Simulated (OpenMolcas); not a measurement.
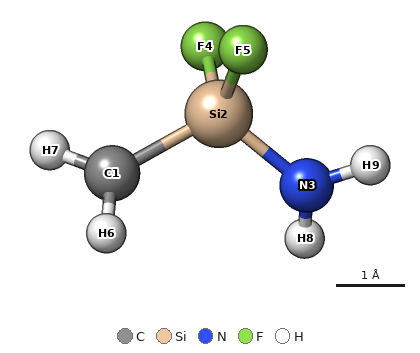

**Figure 1.** The structure (ball-and-stick view, seen at a tilt; atoms are numbered from 1 in the order of the input). Bond lengths as drawn: C–H 1.08 Å, C–Si 1.82 Å, F–Si 1.59 Å, H–N 1.01 Å and N–Si 1.69 Å.

## Single-point calculation, with input and output: CH$_{4}$F$_{2}$NSi (part 1 of 3)

- system: CH$_{4}$F$_{2}$NSi, multiplicity 2, SMILES [CH2][Si](N)(F)F
- method: HF/ANO-R0, ROHF, sfX2C (OpenMolcas 26.06)

The geometry comes from this level: PBE0-D4/def2-TZVP.

The program's output:
```
--- Start Module: gateway ---

                                              &GATEWAY

                       available to each process: 1.9 GB of memory, 1 thread

++    Symmetry information:
      ---------------------

                    Character Table for C1

                             E
                    a        1  x, y, xy, Rz, z, xz, Ry, yz, Rx, I
--

++    Basis set information:
      ----------------------

      Basis set label: C.ANO-R...2S1P.

      Electronic valence basis set:
      ------------------
      Associated Effective Charge   6.000000 au
      Associated Actual Charge      6.000000 au
      Nuclear Model: Finite nucleus - Gaussian distribution
        Gaussian exponent, Xi/bohr**(-2):  6.80775E+08

      Shell  nPrim  nBasis  Cartesian Spherical Contaminant
         s      12       2        X
         p       7       1        X

      Basis set label: SI.ANO-R...3S2P.

      Electronic valence basis set:
      ------------------
      Associated Effective Charge  14.000000 au
      Associated Actual Charge     14.000000 au
      Nuclear Model: Finite nucleus - Gaussian distribution
        Gaussian exponent, Xi/bohr**(-2):  4.34677E+08

      Shell  nPrim  nBasis  Cartesian Spherical Contaminant
         s      16       3        X
         p      11       2        X

      Basis set label: N.ANO-R...2S1P.

      Electronic valence basis set:
      ------------------
      Associated Effective Charge   7.000000 au
      Associated Actual Charge      7.000000 au
      Nuclear Model: Finite nucleus - Gaussian distribution
        Gaussian exponent, Xi/bohr**(-2):  6.28656E+08

      Shell  nPrim  nBasis  Cartesian Spherical Contaminant
         s      13       2        X
         p       8       1        X

      Basis set label: F.ANO-R...2S1P.

      Electronic valence basis set:
      ------------------
      Associated Effective Charge   9.000000 au
      Associated Actual Charge      9.000000 au
      Nuclear Model: Finite nucleus - Gaussian distribution
        Gaussian exponent, Xi/bohr**(-2):  5.35469E+08

      Shell  nPrim  nBasis  Cartesian Spherical Contaminant
         s      13       2        X
         p       8       1        X

      Basis set label: H.ANO-R...1S.

      Electronic valence basis set:
      ------------------
      Associated Effective Charge   1.000000 au
      Associated Actual Charge      1.000000 au
      Nuclear Model: Finite nucleus - Gaussian distribution
        Gaussian exponent, Xi/bohr**(-2):  2.12482E+09

      Shell  nPrim  nBasis  Cartesian Spherical Contaminant
         s       7       1        X
--

++    Molecular structure info:
      -------------------------

                    ************************************************
                    **** Cartesian Coordinates / bohr, angstrom ****
                    ************************************************

     Center  Label                x              y              z                     x              y              z
        1      C1              -1.442050       2.193783      -1.261014             -0.763100       1.160900      -0.667300
        2      SI2              0.969618      -0.118297      -0.420086              0.513100      -0.062600      -0.222300
        3      N3               0.077290      -1.940938       2.040337              0.040900      -1.027100       1.079700
        4      F4               1.639337      -1.635369      -2.933989              0.867500      -0.865400      -1.552600
        5      F5               3.573661       1.143284       0.394953              1.891100       0.605000       0.209000
        6      H6              -2.534123       3.201574       0.150611             -1.341000       1.694200       0.079700
        7      H7              -1.843617       2.702497      -3.205731             -0.975600       1.430100      -1.696400
        8      H8              -1.631967      -2.769772       2.103076             -0.863600      -1.465700       1.112900
        9      H9               1.359658      -2.864258       3.099529              0.719500      -1.515700       1.640200

                    ***************************************
                    *    InterNuclear Distances / bohr    *
                    ***************************************

               1 C1            2 SI2           3 N3            4 F4            5 F5            6 H6
    1 C1       0.000000
    2 SI2      3.445144        0.000000
    3 N3       5.504837        3.189350        0.000000
    4 F4       5.191936        3.011601        5.222766        0.000000
    5 F5       5.385456        3.006146        4.944121        4.748092        0.000000
    6 H6       2.049622        4.860395        6.069264        7.094261        6.449906        0.000000
    7 H7       2.049871        4.861172        7.264476        5.569731        6.689019        3.462790
    8 H8       5.999171        4.490536        1.900648        6.112310        6.732627        6.346887
    9 H9       7.242077        4.481085        1.902334        6.163743        5.317606        7.787937

               7 H7            8 H8            9 H9
    7 H7       0.000000
    8 H8       7.627186        0.000000
    9 H9       9.000335        3.154626        0.000000

                    *******************************************
                    *    InterNuclear Distances / angstrom    *
                    *******************************************

               1 C1            2 SI2           3 N3            4 F4            5 F5            6 H6
    1 C1       0.000000
    2 SI2      1.823092        0.000000
    3 N3       2.913034        1.687731        0.000000
    4 F4       2.747454        1.593670        2.763769        0.000000
    5 F5       2.849860        1.590784        2.616316        2.512582        0.000000
    6 H6       1.084613        2.572010        3.211716        3.754121        3.413143        0.000000
    7 H7       1.084745        2.572421        3.844195        2.947374        3.539676        1.832429
    8 H8       3.174624        2.376289        1.005780        3.234495        3.562753        3.358628
    9 H9       3.832342        2.371288        1.006672        3.261712        2.813956        4.121199

               7 H7            8 H8            9 H9
    7 H7       0.000000
    8 H8       4.036133        0.000000
    9 H9       4.762772        1.669356        0.000000

                    **************************************
                    *    Valence Bond Angles / degree    *
                    **************************************
                          Atom centers                 Phi
                      6 H6       1 C1       7 H7       115.28
                      8 H8       3 N3       9 H9       112.10
--

            Nuclear Potential Energy            250.66971138 au

--- Stop Module: gateway /rc=_RC_ALL_IS_WELL_ ---

--- Start Module: seward ---

                                              &SEWARD

                       available to each process: 1.9 GB of memory, 1 thread

               SEWARD will generate:
                  Multipole Moment integrals up to order  2
                  Kinetic Energy integrals
                  Nuclear Attraction integrals (finite nuclei - Gaussian type)
                  One-Electron Hamiltonian integrals
                  Velocity integrals
                  Relativistic X2C integrals
                  Orbital angular momentum around (  1.0963  -0.1379  -0.4623 )
                  Velocity quadrupole around (  1.0963  -0.1379  -0.4623 )
                  Atomic mean-field integrals
                  Two-Electron Repulsion integrals

                   Integrals are discarded if absolute value <: 1.00E-14
                   Integral cutoff threshold is set to       <: 1.00E-16

            Nuclear Potential Energy            250.66971138 au

      Basis set specifications :
      Symmetry species         a
      Basis functions           33

--- Stop Module: seward /rc=_RC_ALL_IS_WELL_ ---
--- Module seward spent 4 seconds ---

--- Start Module: scf ---

                                                &SCF

                       available to each process: 1.9 GB of memory, 1 thread

++    Input section:
      --------------

      Header of the integral files:

      Cartesian coordinates in angstrom:
      -----------------------------------------------------
      No.  Label        X            Y            Z
      -----------------------------------------------------
       1   C1        -0.76310000   1.16090000  -0.66730000
       2   SI2        0.51310000  -0.06260000  -0.22230000
       3   N3         0.04090000  -1.02710000   1.07970000
       4   F4         0.86750000  -0.86540000  -1.55260000
       5   F5         1.89110000   0.60500000   0.20900000
       6   H6        -1.34100000   1.69420000   0.07970000
       7   H7        -0.97560000   1.43010000  -1.69640000
       8   H8        -0.86360000  -1.46570000   1.11290000
       9   H9         0.71950000  -1.51570000   1.64020000
      -----------------------------------------------------
      Nuclear repulsion energy =  250.66971138
--

++    Orbital specifications:
      -----------------------

      Symmetry species               1
                                     a
      Frozen orbitals                0
      Occupied orbitals alpha       25
      Occupied orbitals beta        24
      Secondary orbitals alpha       8
      Secondary orbitals beta        9
      Deleted orbitals               0
      Total number of orbitals      33
      Number of basis functions     33
--

      Molecular charge                           0.000

++    Optimization specifications:
      ----------------------------

      SCF Algorithm: Conventional USCF
      D(i)-D(i-1) density differences are used
      Number of density matrices in core                 5
      Maximum number of NDDO SCF iterations            400
      Maximum number of HF SCF iterations              400
      Threshold for SCF energy change             1.00E-09
      Threshold for density matrix                1.00E-04
      Threshold for Fock matrix                   1.50E-04
      Threshold for linear dependence             1.00E-09
      Threshold at which DIIS is turned on        1.50E-01
      Maximum depth in the DIIS procedure                5
      Maximum depth in the BFGS Hessian update          30
      Threshold at which QNR/C2DIIS is turned on  7.50E-02
      Threshold for Norm(delta) (QNR/C2DIIS)      1.00E-03
      All orbitals punched on: UHFORB
--

      Input vectors read from INPORB
      Orbital file label: *Guess orbitals

++ Convergence information
                               UHF SCF        iterations: Energy and convergence statistics

Iter     Tot. SCF        One-elec.       Two-elec.     Energy      Max Dij or  Max Fij      DNorm      TNorm      AccCon     Time
         Energy          Energy          Energy        Change      Delta Norm                                                in Sec.
   1  -582.051160576 -1313.341307569   480.620435611   0.00E+00    2.88E-01*   1.81E-01*    9.58E+00   1.14E+02   None         0.
   2  -582.562226043 -1309.199848457   475.967911032  -5.11E-01*   1.44E-01*   8.49E-02*    3.11E+00   1.14E+02   EDIIS        0.
   3  -582.601165108 -1309.745095137   476.474218646  -3.89E-02*   3.87E-02*   2.71E-02*    7.88E-01   1.14E+02   c2DIIS       0.
   4  -582.607185642 -1309.399785927   476.122888902  -6.02E-03*   6.77E-02*   1.16E-02*    3.34E-01   1.14E+02   QNRc2DIIS    0.
   5  -582.608176875 -1309.504116628   476.226228370  -9.91E-04*   3.04E-02*   3.71E-03*    1.35E-01   1.14E+02   QNRc2DIIS    0.
   6  -582.608466554 -1309.454792706   476.176614770  -2.90E-04*   2.05E-02*   1.60E-03*    6.35E-02   1.14E+02   QNRc2DIIS    0.
   7  -582.608522239 -1309.442455242   476.164221620  -5.57E-05*   1.11E-02*   7.32E-04*    3.78E-02   1.14E+02   QNRc2DIIS    0.
   8  -582.608533192 -1309.441894791   476.163650216  -1.10E-05*   1.80E-03*   1.63E-04*    1.90E-02   1.14E+02   QNRc2DIIS    0.
   9  -582.608533854 -1309.443922426   476.165677189  -6.62E-07*   9.36E-04    6.20E-05     3.57E-03   1.14E+02   QNRc2DIIS    0.
  10  -582.608533974 -1309.443844162   476.165598806  -1.20E-07*   2.58E-04    1.97E-05     1.79E-03   1.14E+02   QNRc2DIIS    0.
  11  -582.608533984 -1309.443781604   476.165536238  -9.80E-09*   1.80E-04    8.21E-06     4.90E-04   1.14E+02   QNRc2DIIS    0.
  12  -582.608533987 -1309.443785406   476.165540037  -2.92E-09*   3.09E-05    1.42E-06     3.38E-04   1.14E+02   QNRc2DIIS    0.
  13  -582.608533987 -1309.443783542   476.165538173  -1.11E-10    6.71E-06    4.46E-07     6.34E-05   1.14E+02   QNRc2DIIS    0.

       Convergence after  13 Iterations
--

 *****************************************************************************************************************************
 *                                             SCF/KS-DFT Program, Final results                                             *
 *                                                       Final Results                                                       *
 *****************************************************************************************************************************

::    Total SCF energy                               -582.6085339866
      One-electron energy                           -1309.4437835422
      Two-electron energy                             476.1655381731
      Nuclear repulsion energy                        250.6697113826
      Kinetic energy (interpolated)                   594.7969192341
      Virial theorem                                    0.9795083249
      Total spin, S(S+1)                                0.7632633939
      Total spin, S                                     0.5066098519
      Max non-diagonal density matrix element           0.0000023187
      Max non-diagonal Fock matrix element              0.0000002520

      No orbitals printed

++    Static properties:
      ------------------

      LoProp Charges per center

                   C1       SI2      N3       F4       F5       H6       H7       H8       H9
      Nuclear      6.0000  14.0000   7.0000   9.0000   9.0000   1.0000   1.0000   1.0000   1.0000
      Electronic  -6.6660 -12.8815  -7.6966  -9.3154  -9.3072  -0.8023  -0.7990  -0.7678  -0.7641

      Total       -0.6660   1.1185  -0.6966  -0.3154  -0.3072   0.1977   0.2010   0.2322   0.2359
--

      No orbitals printed

++    Molecular charges:
      ------------------

      Mulliken charges per centre
      ---------------------------
```

Time and hardware: the OpenMolcas run behind this (9 atoms in its input) took 8.4 s of wall time on one thread of AMD EPYC 7R43 (Zen 3). Command: `pymolcas step1.input > step1.log`. The host was shared, so the time is rough.
